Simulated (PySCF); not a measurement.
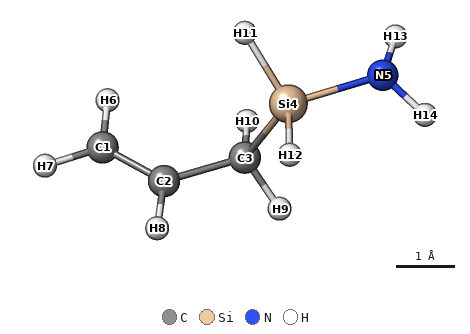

Fig. 1: The input geometry (ball-and-stick view, seen at a tilt; atoms are numbered from 1 in the order of the input). Bond lengths as drawn: C–C 1.32 to 1.49 Å, C–H 1.08 to 1.09 Å, C–Si 1.92 Å, H–N 1.01 Å, H–Si 1.46 Å and N–Si 1.73 Å.

C3H9NSi: molecular dynamics (part 1 of 3)

- system: C3H9NSi, SMILES C=CC[SiH2]N
- method: HF/Sapporo-DZP, RHF (PySCF 2.14.0)

The geometry comes from this level: GFN2-xTB. Figures and captions count atoms from 1; the log counts them from 0 in places.

**Input file (job.py)**
```python
import numpy
from pyscf import gto, scf
from pyscf import md
from rdkit import Chem

rd = Chem.MolFromMolFile('mol.sdf', removeHs=False, sanitize=False)
xyz = rd.GetConformer().GetPositions()
geom = [(a.GetSymbol(), tuple(x)) for a, x in zip(rd.GetAtoms(), xyz)]
for s, x in geom:
    print('%-2s %12.6f %12.6f %12.6f' % (s, *x))

mol = gto.Mole()
mol.atom = geom
mol.charge = 0
mol.max_memory = 1860
mol.basis = 'sapporo-dzp'
mol.verbose = 0
mol.spin = 0
mol.build()

calc0 = scf.RHF(mol)
calc0 = calc0.density_fit(auxbasis='def2-universal-jkfit')
veloc = md.distributions.MaxwellBoltzmannVelocity(mol, T=800, rng=numpy.random.default_rng(284))
frames = []
dyn = md.integrators.NVTBerendson(calc0.nuc_grad_method().as_scanner(), dt=41.3, steps=25, veloc=veloc, T=800, taut=500, incore_anyway=True, frames=frames)
dyn.run()
print('time (au)  E_pot  E_kin  E_tot')
for f in frames:
    print('%8.1f %15.8f %12.8f %15.8f' % (f.time, f.epot, f.ekin, f.etot))
```

**File mol.sdf**
```

     RDKit          3D

 14 13  0  0  0  0  0  0  0  0999 V2000
   -1.6573    1.6219    1.0771 C   0  0  0  0  0  0  0  0  0  0  0  0
   -1.4743    0.6634    0.1865 C   0  0  0  0  0  0  0  0  0  0  0  0
   -0.2143    0.4314   -0.5647 C   0  0  0  0  0  0  0  0  0  0  0  0
    0.7365   -1.0947    0.1111 Si  0  0  0  0  0  4  0  0  0  0  0  0
    2.2064   -1.4508   -0.7192 N   0  0  0  0  0  0  0  0  0  0  0  0
   -0.8842    2.3392    1.3014 H   0  0  0  0  0  0  0  0  0  0  0  0
   -2.5827    1.7356    1.6156 H   0  0  0  0  0  0  0  0  0  0  0  0
   -2.2691   -0.0435   -0.0149 H   0  0  0  0  0  0  0  0  0  0  0  0
   -0.4452    0.2691   -1.6203 H   0  0  0  0  0  0  0  0  0  0  0  0
    0.4211    1.3169   -0.5008 H   0  0  0  0  0  0  0  0  0  0  0  0
    1.1202   -0.8346    1.4979 H   0  0  0  0  0  0  0  0  0  0  0  0
   -0.0885   -2.2917   -0.0527 H   0  0  0  0  0  0  0  0  0  0  0  0
    2.9631   -0.7876   -0.6852 H   0  0  0  0  0  0  0  0  0  0  0  0
    2.1683   -1.8745   -1.6317 H   0  0  0  0  0  0  0  0  0  0  0  0
  2  1  2  0
  3  2  1  0
  4  3  1  0
  5  4  1  0
  6  1  1  0
  7  1  1  0
  8  2  1  0
  9  3  1  0
 10  3  1  0
 11  4  1  0
 12  4  1  0
 13  5  1  0
 14  5  1  0
M  END
$$$$
```

Machine: 1 thread of Intel Xeon @ 2.50GHz (Skylake/Cascade Lake), 189 GiB of memory available, shared host.

Launch command:
```bash
OMP_NUM_THREADS=1 python job.py
```

**Output**
```
C     -1.657300     1.621900     1.077100
C     -1.474300     0.663400     0.186500
C     -0.214300     0.431400    -0.564700
Si     0.736500    -1.094700     0.111100
N      2.206400    -1.450800    -0.719200
H     -0.884200     2.339200     1.301400
H     -2.582700     1.735600     1.615600
H     -2.269100    -0.043500    -0.014900
H     -0.445200     0.269100    -1.620300
H      0.421100     1.316900    -0.500800
H      1.120200    -0.834600     1.497900
H     -0.088500    -2.291700    -0.052700
H      2.963100    -0.787600    -0.685200
H      2.168300    -1.874500    -1.631700
         x                y                z
0 C    -3.1318431062     3.0649468014     2.0354240088
1 C    -2.7860232254     1.2536443110     0.3524339222
2 C    -0.4049683085     0.8152278501    -1.0671283425
3 Si     1.3917832907    -2.0686831886     0.2099485724
4 N     4.1694917212    -2.7416146615    -1.3590910288
5 H    -1.6708958393     4.4204473506     2.4592895785
6 H    -4.8805956619     3.2798086618     3.0530415268
7 H    -4.2879775493    -0.0822030864    -0.0281569193
8 H    -0.8413060707     0.5085253001    -3.0619232396
9 H     0.7957636711     2.4885803334    -0.9463748432
10 H     2.1168712047    -1.5771654236     2.8306207620
11 H    -0.1672407620    -4.3306853597    -0.0995885668
12 H     5.5994474797    -1.4883482957    -1.2948403406
13 H     4.0974931559    -3.5422916205    -3.0834661175
         x                y                z
0 C     0.0000417579    -0.0000809251    -0.0002061876
1 C     0.0001798237     0.0004724227     0.0000714622
2 C     0.0000875965     0.0002238999     0.0005373252
3 Si    -0.0001593041     0.0001608101     0.0003649644
4 N    -0.0006776270     0.0002098290     0.0003552887
5 H     0.0003350979     0.0029773173    -0.0016649820
6 H     0.0005314928     0.0015769689     0.0008670034
7 H     0.0003727931     0.0006292876    -0.0001562097
8 H     0.0016172988    -0.0000522402     0.0018060329
9 H    -0.0014558348    -0.0007212899    -0.0011067029
10 H     0.0007024465    -0.0005423484     0.0027420763
11 H    -0.0011938934     0.0001770456     0.0021705050
12 H     0.0011183601     0.0020821057     0.0014265641
13 H     0.0015441514     0.0012320731    -0.0001869472
         x                y                z
0 C    -3.1302489466     3.0616089469     2.0270057488
1 C    -2.7788384694     1.2730623773     0.3554888867
2 C    -0.4011000034     0.8241094374    -1.0451120136
3 Si     1.3853657489    -2.0619033803     0.2246459614
4 N     4.1419602161    -2.7330023692    -1.3447698412
5 H    -1.6557273620     4.5433398901     2.3911429943
6 H    -4.8605067242     3.3439204026     3.0890956153
7 H    -4.2742936880    -0.0562897063    -0.0337573499
8 H    -0.7740016800     0.5058497836    -2.9885047727
9 H     0.7373274969     2.4583059528    -0.9919006804
10 H     2.1447406802    -1.5987328368     2.9469259472
11 H    -0.2196131427    -4.3259957225    -0.0097341912
12 H     5.6434751027    -1.4048260317    -1.2365087413
13 H     4.1606932655    -3.4906037557    -3.0888438908
         x                y                z
0 C     0.0000489430    -0.0000438448    -0.0001868218
1 C     0.0001684805     0.0004611670     0.0000694807
2 C     0.0000939232     0.0001934546     0.0005480079
3 Si    -0.0001535716     0.0001690459     0.0003590813
4 N    -0.0006292931     0.0002315179     0.0003409925
5 H     0.0002036920     0.0027461868    -0.0016912670
6 H     0.0004852768     0.0014950121     0.0008318205
7 H     0.0002700498     0.0005970547    -0.0001065860
8 H     0.0015613184    -0.0001463756     0.0015071013
9 H    -0.0011827002    -0.0004966746    -0.0010504190
10 H     0.0006058865    -0.0005306068     0.0027013587
11 H    -0.0013191535     0.0000925968     0.0021839232
12 H     0.0006549879     0.0016650171     0.0013998134
13 H     0.0014933619     0.0012696155    -0.0000749366
         x                y                z
0 C    -3.1278099949     3.0613338049     2.0200291112
1 C    -2.7721397260     1.2916464024     0.3581594222
2 C    -0.3972286430     0.8311693212    -1.0219702019
3 Si     1.3791283502    -2.0547530985     0.2395383731
4 N     4.1176353377    -2.7225366185    -1.3309918179
5 H    -1.6541107637     4.6467446250     2.3199221020
6 H    -4.8406068227     3.4030039107     3.1215870170
7 H    -4.2657243156    -0.0330032826    -0.0369400482
8 H    -0.7126469044     0.4964633415    -2.9377317915
9 H     0.6983042273     2.4476522704    -1.0329337646
10 H     2.1667987825    -1.6208896443     3.0532240155
11 H    -0.2759445272    -4.3230549973     0.0803758422
12 H     5.6534212215    -1.3511439213    -1.1794898628
13 H     4.2205524229    -3.4376699957    -3.0896412089
         x                y                z
0 C     0.0000742808     0.0000591992    -0.0001400222
1 C     0.0001544775     0.0004306526     0.0000532412
2 C     0.0000904962     0.0001402802     0.0005839490
3 Si    -0.0001504461     0.0001771635     0.0003708566
4 N    -0.0005361142     0.0002855414     0.0003273072
5 H    -0.0002213836     0.0021081800    -0.0017668861
6 H     0.0005167776     0.0013288168     0.0006948526
7 H     0.0001377643     0.0005104440    -0.0000381736
8 H     0.0013499562    -0.0003643428     0.0007893788
9 H    -0.0005768785     0.0001514008    -0.0009048793
10 H     0.0004332299    -0.0005551523     0.0023054011
11 H    -0.0013728546     0.0000999024     0.0021727298
12 H    -0.0003154042     0.0008162441     0.0013604047
13 H     0.0013768792     0.0012861989     0.0000383625
         x                y                z
0 C    -3.1240988313     3.0665103747     2.0154125405
1 C    -2.7660484282     1.3087184645     0.3598970203
2 C    -0.3936073226     0.8357240032    -0.9967636719
3 Si     1.3729094889    -2.0472350384     0.2553512155
4 N     4.0975723832    -2.7093608267    -1.3176702815
5 H    -1.6740569205     4.7178876736     2.2448527996
6 H    -4.8177198720     3.4539404328     3.1466262721
7 H    -4.2628874253    -0.0140272483    -0.0369179495
8 H    -0.6622314046     0.4756838470    -2.9231477745
9 H     0.6895645650     2.4708412524    -1.0668205977
10 H     2.1806101634    -1.6446969382     3.1378027463
11 H    -0.3332793044    -4.3177242565     0.1701580239
12 H     5.6173610595    -1.3372447089    -1.1238733778
13 H     4.2746926463    -3.3841122960    -3.0856676500
         x                y                z
0 C     0.0001049564     0.0002082318    -0.0000775048
1 C     0.0001356516     0.0003860404     0.0000265397
2 C     0.0000898361     0.0000848683     0.0006262362
3 Si    -0.0001514144     0.0001844560     0.0003980575
4 N    -0.0004305827     0.0003505266     0.0003154766
5 H    -0.0007508151     0.0012578420    -0.0018344661
6 H     0.0005999864     0.0010958709     0.0004834031
7 H     0.0000086351     0.0003968825     0.0000494965
8 H     0.0010638309    -0.0006504359    -0.0000502134
9 H     0.0001373962     0.0009278750    -0.0007109057
10 H     0.0002176155    -0.0005942091     0.0016843995
11 H    -0.0013542342     0.0002051966     0.0021450376
12 H    -0.0014018165    -0.0001275548     0.0013311446
13 H     0.0012040965     0.0012843700     0.0001529142
         x                y                z
0 C    -3.1190955060     3.0786232076     2.0135939141
1 C    -2.7608766283     1.3236991882     0.3603630033
2 C    -0.3897695835     0.8382159008    -0.9699740512
3 Si     1.3665564743    -2.0394377918     0.2725889317
4 N     4.0818842208    -2.6934325297    -1.3047979193
5 H    -1.7164506492     4.7511827599     2.1676070996
6 H    -4.7907901861     3.4939936456     3.1617237867
7 H    -4.2650073453    -0.0000502797    -0.0328303768
8 H    -0.6243174381     0.4424579033    -2.9419009895
9 H     0.7097121786     2.5246933689    -1.0919599860
10 H     2.1848673128    -1.6702265900     3.1930790502
11 H    -0.3883860659    -4.3060176026     0.2584774813
12 H     5.5370289410    -1.3617347493    -1.0689654444
13 H     4.3205280874    -3.3310292567    -3.0769448032
         x                y                z
0 C     0.0001334853     0.0003794313    -0.0000121183
1 C     0.0001075574     0.0003313125    -0.0000040107
2 C     0.0001077562     0.0000514127     0.0006415529
3 Si    -0.0001559665     0.0001892027     0.0004355179
4 N    -0.0003360320     0.0004064158     0.0003033627
5 H    -0.0012258769     0.0003697823    -0.0018466222
6 H     0.0006725910     0.0008118389     0.0002415147
7 H    -0.0000865366     0.0002780655     0.0001569472
8 H     0.0007744576    -0.0009111828    -0.0006413513
9 H     0.0006915867     0.0014425902    -0.0004799385
10 H    -0.0000154653    -0.0006267755     0.0009300498
11 H    -0.0012636343     0.0003958559     0.0020878958
12 H    -0.0022697013    -0.0008860412     0.0013429795
13 H     0.0009734787     0.0012524602     0.0002562046
         x                y                z
0 C    -3.1130326001     3.0979660808     2.0144079099
1 C    -2.7571316801     1.3361850127     0.3595645236
2 C    -0.3846740925     0.8399862311    -0.9435775012
3 Si     1.3599795212    -2.0315497100     0.2914566275
4 N     4.0697145768    -2.6756680446    -1.2925208366
5 H    -1.7756848553     4.7485434552     2.0917636916
6 H    -4.7619605708     3.5212436921     3.1666483796
7 H    -4.2700615067     0.0090250008    -0.0239066783
8 H    -0.5980271345     0.4001447525    -2.9763172293
9 H     0.7468986533     2.5904352104    -1.1066085727
10 H     2.1793280518    -1.6966580311     3.2149059569
11 H    -0.4380374108    -4.2849069199     0.3432492579
12 H     5.4291977487    -1.4106995046    -1.0125373727
13 H     4.3553962119    -3.2802805411    -3.0644277178
         x                y                z
0 C     0.0001534813     0.0005420997     0.0000418827
1 C     0.0000667777     0.0002715070    -0.0000298090
2 C     0.0001508361     0.0000508206     0.0006058243
3 Si    -0.0001624484     0.0001894286     0.0004761139
4 N    -0.0002787236     0.0004268233     0.0002857408
5 H    -0.0014883953    -0.0003607613    -0.0017670907
6 H     0.0006594997     0.0005001589     0.0000253822
7 H    -0.0001257761     0.0001671793     0.0002800096
8 H     0.0005181795    -0.0010649186    -0.0007645789
9 H     0.0009363755     0.0014721029    -0.0002080137
10 H    -0.0002416682    -0.0006335340     0.0001198758
11 H    -0.0011066473     0.0006426994     0.0019795415
12 H    -0.0025202380    -0.0011184338     0.0014556222
13 H     0.0006895066     0.0011762947     0.0003232584
         x                y                z
0 C    -3.1063839556     3.1235207182     2.0170627022
1 C    -2.7553459986     1.3461858090     0.3578941809
2 C    -0.3772771091     0.8424249394    -0.9197987768
3 Si     1.3531022540    -2.0237490326     0.3120213959
4 N     4.0587999165    -2.6580823796    -1.2811324408
5 H    -1.8397217793     4.7213039669     2.0212539986
6 H    -4.7361694280     3.5354175597     3.1638259758
7 H    -4.2754243143     0.0137957573    -0.0096395643
8 H    -0.5814010320     0.3542597499    -3.0052245592
9 H     0.7872642017     2.6466151389    -1.1091879908
10 H     2.1648519931    -1.7226968311     3.2030073461
11 H    -0.4800402605    -4.2527882705     0.4224260818
12 H     5.3282990444    -1.4543651182    -0.9484086318
13 H     4.3776340572    -3.2336067603    -3.0501720575
         x                y                z
0 C     0.0001572165     0.0006643556     0.0000720777
1 C     0.0000145774     0.0002161803    -0.0000426933
2 C     0.0002139940     0.0000778620     0.0005229481
3 Si    -0.0001705904     0.0001857978     0.0005165315
4 N    -0.0002846011     0.0003911552     0.0002584064
5 H    -0.0013817003    -0.0006946962    -0.0015997642
6 H     0.0005099136     0.0001998302    -0.0001102218
7 H    -0.0001043294     0.0000702455     0.0004108367
8 H     0.0003091340    -0.0010862438    -0.0004398424
9 H     0.0008892986     0.0010552428     0.0000931122
10 H    -0.0004343542    -0.0006045082    -0.0006521439
11 H    -0.0009120108     0.0009082755     0.0018224810
12 H    -0.0018408484    -0.0005371445     0.0017652440
13 H     0.0003828466     0.0010666674     0.0003321739
         x                y                z
0 C    -3.0999802345     3.1531219511     2.0203919166
1 C    -2.7559214449     1.3541326483     0.3560200577
2 C    -0.3669079667     0.8464504567    -0.9001615090
3 Si     1.3458168341    -2.0161244763     0.3343399004
4 N     4.0460865327    -2.6431937128    -1.2710675195
5 H    -1.8903958322     4.6908686640     1.9589486942
6 H    -4.7196267245     3.5378339140     3.1574975909
7 H    -4.2787231026     0.0148568965     0.0102016445
8 H    -0.5723623370     0.3099630483    -3.0128336497
9 H     0.8207296492     2.6780431614    -1.0988782461
10 H     2.1432672641    -1.7468452696     3.1607639244
11 H    -0.5137540092    -4.2095004283     0.4945545558
12 H     5.2763675581    -1.4552941002    -0.8659839816
13 H     4.3871807528    -3.1917240994    -3.0368501103
         x                y                z
0 C     0.0001369930     0.0007251860     0.0000739547
1 C    -0.0000441749     0.0001741317    -0.0000380088
2 C     0.0002868172     0.0001203447     0.0004130570
3 Si    -0.0001813299     0.0001807861     0.0005563808
4 N    -0.0003398991     0.0003169831     0.0002258604
5 H    -0.0008060641    -0.0004453130    -0.0013830854
6 H     0.0002228131    -0.0000557155    -0.0001416663
7 H    -0.0000360352    -0.0000165485     0.0005423848
8 H     0.0001477408    -0.0009968583     0.0001724961
9 H     0.0006561042     0.0003669085     0.0004007811
10 H    -0.0005683683    -0.0005356087    -0.0012905380
11 H    -0.0007194030     0.0011569847     0.0016327396
12 H    -0.0005017025     0.0006180570     0.0022564127
13 H     0.0000944031     0.0009544748     0.0002753983
         x                y                z
0 C    -3.0949854978     3.1838596047     2.0232160806
1 C    -2.7590215605     1.3606743881     0.3547316720
2 C    -0.3534125702     0.8524381826    -0.8854304917
3 Si     1.3380147495    -2.0087067821     0.3583148968
4 N     4.0305187168    -2.6317078923    -1.2623397910
5 H    -1.9067901019     4.6842518283     1.9061747889
6 H    -4.7176303341     3.5307817696     3.1520386771
7 H    -4.2784226147     0.0124188430     0.0354893981
8 H    -0.5691083001     0.2713164509    -2.9908720690
9 H     0.8418551528     2.6771436481    -1.0758411157
10 H     2.1175610777    -1.7672619952     3.0956285145
11 H    -0.5398979699    -4.1565217001     0.5582776914
12 H     5.2865550348    -1.4029398724    -0.7606644835
13 H     4.3854888355    -3.1541899666    -3.0272576208
         x                y                z
0 C     0.0000938263     0.0007249511     0.0000506765
1 C    -0.0001027195     0.0001489114    -0.0000149236
2 C     0.0003569246     0.0001657984     0.0002945089
3 Si    -0.0001947591     0.0001759099     0.0005916256
4 N    -0.0003833862     0.0002607345     0.0002066202
5 H     0.0001573290     0.0003310954    -0.0011485138
6 H    -0.0001473637    -0.0002495867    -0.0000896961
7 H     0.0000552329    -0.0001031398     0.0006666765
8 H     0.0000271655    -0.0008282433     0.0008921679
9 H     0.0003474604    -0.0004118276     0.0006903654
10 H    -0.0006133274    -0.0004193279    -0.0016870270
11 H    -0.0005615528     0.0013504246     0.0014140631
12 H     0.0006245240     0.0015192640     0.0026560679
13 H    -0.0001454458     0.0008675556     0.0001600520
         x                y                z
0 C    -3.0921940626     3.2132819881     2.0245973037
1 C    -2.7644456154     1.3664900591     0.3547816215
2 C    -0.3372885958     0.8602092340    -0.8757216998
3 Si     1.3296547598    -2.0015266030     0.3834359321
4 N     4.0142712394    -2.6215566730    -1.2539211507
5 H    -1.8773398877     4.7183446069     1.8636393206
6 H    -4.7318556930     3.5171219678     3.1500541608
7 H    -4.2741396047     0.0062978458     0.0655257730
8 H    -0.5701080103     0.2412313096    -2.9387971279
9 H     0.8495636374     2.6438676600    -1.0415882984
10 H     2.0923703136    -1.7816431789     3.0207660497
11 H    -0.5603544515    -4.0974354916     0.6119005331
12 H     5.3281936630    -1.3292180326    -0.6455702800
13 H     4.3751109374    -3.1197300288    -3.0235681972
         x                y                z
0 C     0.0000460070     0.0006906993     0.0000081461
1 C    -0.0001523477     0.0001398206     0.0000242195
2 C     0.0004088201     0.0002009370     0.0001826530
3 Si    -0.0002091839     0.0001710390     0.0006122297
4 N    -0.0003695896     0.0002579928     0.0002159843
5 H     0.0011515740     0.0012190604    -0.0008817894
6 H    -0.0004973252    -0.0003727007    -0.0000107514
7 H     0.0001430291    -0.0001965782     0.0007716083
8 H    -0.0000606815    -0.0006126898     0.0015345137
9 H     0.0000718227    -0.0010972482     0.0009299065
10 H    -0.0005300667    -0.0002463069    -0.0017052112
11 H    -0.0004629609     0.0014419832     0.0011594743
12 H     0.0009389254     0.0015838644     0.0026589932
13 H    -0.0003229873     0.0008216611     0.0000171488
         x                y                z
0 C    -3.0911773322     3.2410312464     2.0238903627
1 C    -2.7716319197     1.3722478337     0.3567364033
2 C    -0.3195730778     0.8690704561    -0.8703116504
3 Si     1.3206998500    -1.9945492778     0.4089913281
4 N     3.9999264693    -2.6103529134    -1.2444620011
5 H    -1.8114702221     4.7851577970     1.8331859443
6 H    -4.7587957089     3.4999320069     3.1511487450
7 H    -4.2665835855    -0.0038526363     0.0993581630
8 H    -0.5741311206     0.2206019395    -2.8638549049
9 H     0.8478001702     2.5863205120    -0.9988694424
10 H     2.0736855671    -1.7876496908     2.9544821179
11 H    -0.5782188902    -4.0371636153     0.6542515049
12 H     5.3642732362    -1.2718377748    -0.5405701509
13 H     4.3587540272    -3.0861781539    -3.0258381548
         x                y                z
0 C     0.0000172028     0.0006647801    -0.0000471215
1 C    -0.0001854894     0.0001458395     0.0000745885
2 C     0.0004298406     0.0002133793     0.0000973486
3 Si    -0.0002243686     0.0001674441     0.0006144378
4 N    -0.0003067573     0.0002986661     0.0002514422
5 H     0.0017526058     0.0017218752    -0.0005510034
6 H    -0.0007141352    -0.0004214253     0.0000285813
7 H     0.0002070341    -0.0002958459     0.0008532737
8 H    -0.0001262403    -0.0004048124     0.0019114626
9 H    -0.0000432607    -0.0014880576     0.0010929279
10 H    -0.0002957367    -0.0000194094    -0.0012563765
11 H    -0.0004459392     0.0014074445     0.0008828204
12 H     0.0005484891     0.0009297773     0.0022401777
13 H    -0.0004447217     0.0008322703    -0.0000943069
         x                y                z
0 C    -3.0907696500     3.2683265013     2.0206955886
```

Timing: the PySCF run behind this (14 atoms in its input) took 4.8 min of wall time on one thread of Intel Xeon at 2.5 GHz (Skylake/Cascade Lake). The machine was shared with other jobs, which can slow a run.
